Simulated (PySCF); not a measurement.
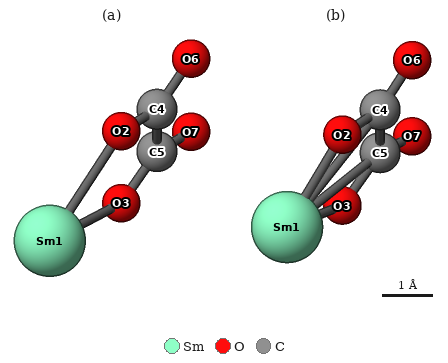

The structure of SmC₂O₄ before (left) and after (right) a relaxation, at one scale.

A ball-and-stick model, seen from a free direction.

All numbers below come from PySCF, RKS PBE0, Sm lcecp-0-SVP with ECP52, O def2-SVP, C def2-SVP; non-relativistic Hamiltonian with scalar-relativistic core potentials; density fitting. Set-up: symmetry kept (C2v).

### What changed between the two?

After 7 geometry steps the energy has fallen by 1.793 eV. Largest force component: 4.6 eV/Å at the start, 0.0054 eV/Å at the end. The atom that moves furthest after the best rigid fit is Sm1 (0.43 Å). Largest moves by element: Sm 0.43 Å, O 0.11 Å, C 0.03 Å. Among the contacts that change: Sm1–O2 2.657 → 2.210 Å, Sm1–C4 3.538 → 3.098 Å, O2–C4 1.275 → 1.320 Å, C4–O6 1.239 → 1.201 Å. Bond angles that change, for instance: O2–Sm1–O3 60.1° → 72.6°, Sm1–O3–C5 124.4° → 120.6°, C4–C5–O7 117.4° → 120.8°.

The PySCF run behind this (7 atoms in its input) took 41 s of wall time on 2 threads of Arm Neoverse V1. The host was shared, so the time is rough.
